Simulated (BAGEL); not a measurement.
# GeNH3ClF (SMILES [NH2][GeH]([F])[Cl]): HF/3-21G (density fitting with qzvpp-jkfit)

What is the vertical singlet–triplet gap of GeNH3ClF at HF/3-21G (density fitting with qzvpp-jkfit)? 

The calculation is run with BAGEL 1.2.2.

4 further runs of the same task are left out: 2 that didn't finish, 2 set aside as unsound or not needed.

**1. The molecule**

GeNH3ClF has 7 atoms, charge 0, and is taken as a singlet. As SMILES, `[NH2][GeH]([F])[Cl]`. The coordinates come from a PBE0-D4/def2-TZVP relaxation. This is one conformer, not always the lowest.

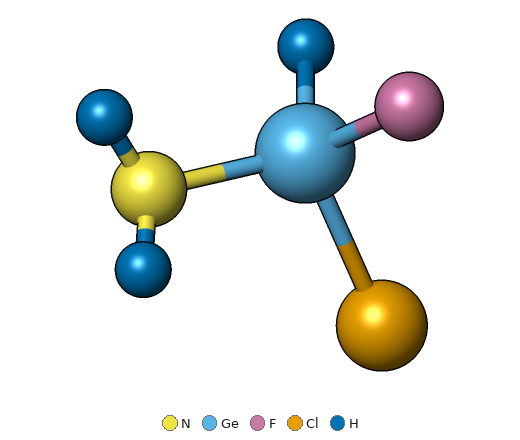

Viewed from a chosen angle; nitrogen yellow, germanium blue, fluorine pink, chlorine amber, hydrogen blue.

**2. The energy at HF/3-21G (density fitting with qzvpp-jkfit)**

File hf.json:

```json
{ "bagel" : [

{
  "title" : "molecule",
  "basis" : "3-21g",
  "df_basis" : "qzvpp-jkfit",
  "angstrom" : true,
  "geometry" : [
    { "atom" : "N", "xyz" : [      -0.588700,       1.020200,      -0.150600 ] },
    { "atom" : "Ge", "xyz" : [       0.392900,      -0.492200,      -0.136800 ] },
    { "atom" : "F", "xyz" : [       1.169400,      -0.760300,       1.394300 ] },
    { "atom" : "Cl", "xyz" : [      -0.962200,      -2.118500,      -0.367300 ] },
    { "atom" : "H", "xyz" : [      -1.430800,       0.987400,       0.406400 ] },
    { "atom" : "H", "xyz" : [      -0.080300,       1.872400,       0.039300 ] },
    { "atom" : "H", "xyz" : [       1.499500,      -0.509000,      -1.185400 ] }
  ]
},

{ "title" : "hf", "charge" : 0 },

{ "title" : "print", "file" : "orbitals.molden", "orbitals" : true }

]}
```

Started as:

```
$ BAGEL_NUM_THREADS=1 BAGEL hf.json > hf.out
```

What it wrote:

```text
* using 1 threads per process

  ===============================================================
  ===============================================================

  *** Geometry ***

  { "atom" : "N", "xyz" : [     -1.112482,      1.927899,     -0.284593 ] },
  { "atom" : "Ge", "xyz" : [      0.742473,     -0.930123,     -0.258515 ] },
  { "atom" : "F", "xyz" : [      2.209846,     -1.436759,      2.634845 ] },
  { "atom" : "Cl", "xyz" : [     -1.818294,     -4.003385,     -0.694096 ] },
  { "atom" : "H", "xyz" : [     -2.703820,      1.865916,      0.767985 ] },
  { "atom" : "H", "xyz" : [     -0.151745,      3.538323,      0.074266 ] },
  { "atom" : "H", "xyz" : [      2.833644,     -0.961871,     -2.240081 ] },

  Number of auxiliary basis functions:      602

  Since a DF basis is specified, we compute 2- and 3-index integrals:
    o Being stored without compression. Storage requirement is 0.017 GB

  Number of basis functions:       59
  Number of electrons      :       68

    * METHOD: MOLECULE                             0.31

  *** RHF ***

  === Nuclear Repulsion ===
   393.2395146927

      * DIIS with orbital gradients will be used.

  === RHF iteration (3-21g) ===
      0      -2677.37943995          0.02379304           0.10
      1      -2677.50918262          0.01315999           0.08
      2      -2677.55265500          0.00098976           0.08
      3      -2677.55329888          0.00036683           0.08
      4      -2677.55337374          0.00010596           0.08
      5      -2677.55338307          0.00003739           0.08
      6      -2677.55338414          0.00001282           0.08
      7      -2677.55338429          0.00000254           0.08
      8      -2677.55338429          0.00000117           0.08
      9      -2677.55338429          0.00000039           0.08
     10      -2677.55338429          0.00000011           0.08
     11      -2677.55338429          0.00000005           0.08
     12      -2677.55338429          0.00000001           0.08
     13      -2677.55338429          0.00000000           0.08
    * SCF iteration converged.

    * Permanent dipole moment:
           (   -0.315162,    -1.298897,     0.131229) a.u.

    * METHOD: HF                                   1.41

    * METHOD: PRINT                                0.01

  ===============================================================
```

It took 2.1 s on 1 thread of Intel Xeon Platinum 8488C (Sapphire Rapids), shared host; peak memory 0.12 GiB.

**3. The triplet at the same level**

File input.json:

```json
{ "bagel" : [

{
  "title" : "molecule",
  "basis" : "3-21g",
  "df_basis" : "qzvpp-jkfit",
  "angstrom" : true,
  "geometry" : [
    { "atom" : "N", "xyz" : [   -0.588700,    1.020200,   -0.150600 ] },
    { "atom" : "Ge", "xyz" : [    0.392900,   -0.492200,   -0.136800 ] },
    { "atom" : "F", "xyz" : [    1.169400,   -0.760300,    1.394300 ] },
    { "atom" : "Cl", "xyz" : [   -0.962200,   -2.118500,   -0.367300 ] },
    { "atom" : "H", "xyz" : [   -1.430800,    0.987400,    0.406400 ] },
    { "atom" : "H", "xyz" : [   -0.080300,    1.872400,    0.039300 ] },
    { "atom" : "H", "xyz" : [    1.499500,   -0.509000,   -1.185400 ] }
  ]
},
{
  "title" : "uhf",
  "nopen" : 2
},
{
  "title" : "print",
  "file" : "orbitals.molden",
  "orbitals" : true
}

]}
```

Started as:

```
$ BAGEL_NUM_THREADS=1 BAGEL input.json > input.out
```

What it wrote:

```text
* using 1 threads per process

  ===============================================================
  ===============================================================

  *** Geometry ***

  { "atom" : "N", "xyz" : [     -1.112482,      1.927899,     -0.284593 ] },
  { "atom" : "Ge", "xyz" : [      0.742473,     -0.930123,     -0.258515 ] },
  { "atom" : "F", "xyz" : [      2.209846,     -1.436759,      2.634845 ] },
  { "atom" : "Cl", "xyz" : [     -1.818294,     -4.003385,     -0.694096 ] },
  { "atom" : "H", "xyz" : [     -2.703820,      1.865916,      0.767985 ] },
  { "atom" : "H", "xyz" : [     -0.151745,      3.538323,      0.074266 ] },
  { "atom" : "H", "xyz" : [      2.833644,     -0.961871,     -2.240081 ] },

  Number of auxiliary basis functions:      602

  Since a DF basis is specified, we compute 2- and 3-index integrals:
    o Being stored without compression. Storage requirement is 0.017 GB

  Number of basis functions:       59
  Number of electrons      :       68

    * METHOD: MOLECULE                             0.30

  *** Open-shell HF ***

  === Nuclear Repulsion ===
   393.2395146927

      * DIIS with orbital gradients will be used.

  === UHF iteration (3-21g) ===
      0      -2677.13083178          0.03767869           0.18
      1      -2677.24797420          0.02489701           0.17
      2      -2677.28416762          0.01564445           0.18
      3      -2677.30269226          0.00173239           0.17
      4      -2677.30570283          0.00101139           0.19
      5      -2677.30717945          0.00067140           0.19
      6      -2677.30821344          0.00038876           0.18
      7      -2677.30872692          0.00020483           0.17
      8      -2677.30891965          0.00014339           0.19
      9      -2677.30901495          0.00010243           0.17
     10      -2677.30907462          0.00006219           0.17
     11      -2677.30909399          0.00004036           0.17
     12      -2677.30910443          0.00002323           0.17
     13      -2677.30910684          0.00001701           0.17
     14      -2677.30910868          0.00000916           0.17
     15      -2677.30910916          0.00000594           0.17
     16      -2677.30910935          0.00000311           0.17
     17      -2677.30910938          0.00000202           0.17
     18      -2677.30910940          0.00000135           0.18
     19      -2677.30910940          0.00000085           0.18
     20      -2677.30910940          0.00000057           0.17
     21      -2677.30910940          0.00000034           0.17
     22      -2677.30910940          0.00000023           0.17
     23      -2677.30910940          0.00000013           0.17
     24      -2677.30910940          0.00000008           0.17
     25      -2677.30910940          0.00000007           0.17
     26      -2677.30910940          0.00000004           0.17
     27      -2677.30910940          0.00000003           0.17
     28      -2677.30910940          0.00000002           0.17
     29      -2677.30910940          0.00000001           0.16
     30      -2677.30910940          0.00000001           0.18
    * SCF iteration converged.

    * S^2 (UHF) is 2.0079

    * Permanent dipole moment:
           (    0.354181,    -2.056269,     0.576533) a.u.

    * METHOD: UHF                                  5.53

    * METHOD: PRINT                                0.01

  ===============================================================
```

Run time: 6.3 s. Hardware: 1 thread of Intel Xeon Platinum 8488C (Sapphire Rapids), shared host; peak memory 0.12 GiB.

**4. Outcome**

Level: HF/3-21G (density fitting with qzvpp-jkfit).

| quantity | value |
| --- | --- |
| singlet: total energy | -2677.55338 Eh |
| singlet: dipole moment | 3.41 D |
| singlet: HOMO energy | -12.07 eV |
| singlet: LUMO energy | 3.93 eV |
| singlet: HOMO–LUMO gap | 16.00 eV |
| triplet: total energy | -2677.30911 Eh |
| triplet: dipole moment | 5.50 D |
| triplet: ⟨S²⟩ | 2.008 |
| vertical energy of the triplet above the singlet | 6.647 eV |

**Reading.** At this shape the triplet lies 6.65 eV (641 kJ/mol) above the singlet.
